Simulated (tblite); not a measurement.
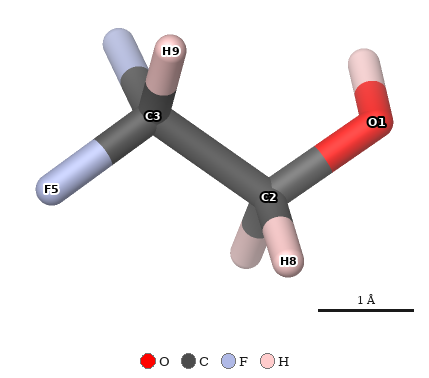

The input geometry (stick view, seen at a tilt; atoms are numbered from 1 in the order of the input). Bond lengths as drawn: C–C 1.53 Å, C–F 1.35 to 1.36 Å, C–H 1.09 to 1.10 Å, C–O 1.40 Å and H–O 0.97 Å.

# Frequency calculation of C$_{2}$H$_{4}$F$_{2}$O

C$_{2}$H$_{4}$F$_{2}$O (2,2-difluoroethanol), computed with GFN2-xTB harmonic vibrations, gas phase (tblite 0.8.0).

The input
```
{"job": {"kind": "ir", "xc": "GFN2-xTB", "basis": "xTB"}, "charge": 0, "multiplicity": 1}
O      1.463010    -0.008084     0.689233
C      0.545868    -0.346994    -0.309554
C     -0.879880     0.046347     0.087527
F     -0.994907     1.401016     0.103539
F     -1.774022    -0.405021    -0.819135
H      1.461162     0.949548     0.812823
H      0.784598     0.132201    -1.269214
H      0.589274    -1.431977    -0.427668
H     -1.167978    -0.325049     1.082091
```

The first line tells a small driver script what to run in tblite; the rest is the geometry in Å.

Run as:
```bash
OMP_NUM_THREADS=1 python <driver script> task.json out
```

Log
```
mode    cm-1     km/mol
  1      84.7     10.37
  2     223.3      1.51
  3     385.0    173.80
  4     413.4     55.68
  5     456.4      3.96
  6     536.7      3.06
  7     870.0     32.82
  8    1035.7     58.34
  9    1037.9    113.45
 10    1092.8    138.51
 11    1107.2     85.99
 12    1158.3     25.94
 13    1241.0     17.14
 14    1269.1     22.60
 15    1307.0     54.31
 16    1339.4     26.76
 17    1448.0      2.96
 18    2899.8      1.98
 19    2917.0     56.69
 20    2998.0      7.98
 21    3518.8     20.55
ZPE 163.526  H(298)-E 180.306  G(298)-E 88.110 kJ/mol  S 309.23 J/(mol K)
```

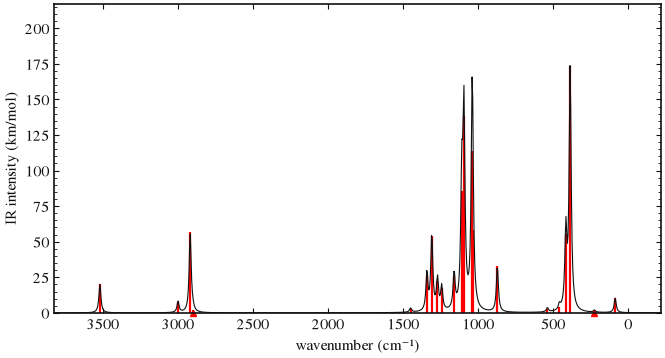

Harmonic infrared spectrum, unscaled: sticks (degenerate modes added up, dark ones marked on the axis) with a Lorentzian envelope of 16 cm⁻¹ full width, scaled to the tallest stick. 21 modes from 85 to 3519 cm⁻¹, none imaginary. The strongest line is at 385 cm⁻¹ (174 km/mol).

Results in brief

- outcome: converged
- total energy: −539.9657 eV
- zero-point energy: 39.0840 kcal/mol
- hardware: 1 CPU thread, shared host
- peak memory: 0.19 GiB

Cost: the GFN2-xTB harmonic vibrations run behind this (9 atoms in its input) needed 0.16 s (wall time) on one thread of Arm Neoverse V1. The machine was shared with other jobs, which can slow a run.
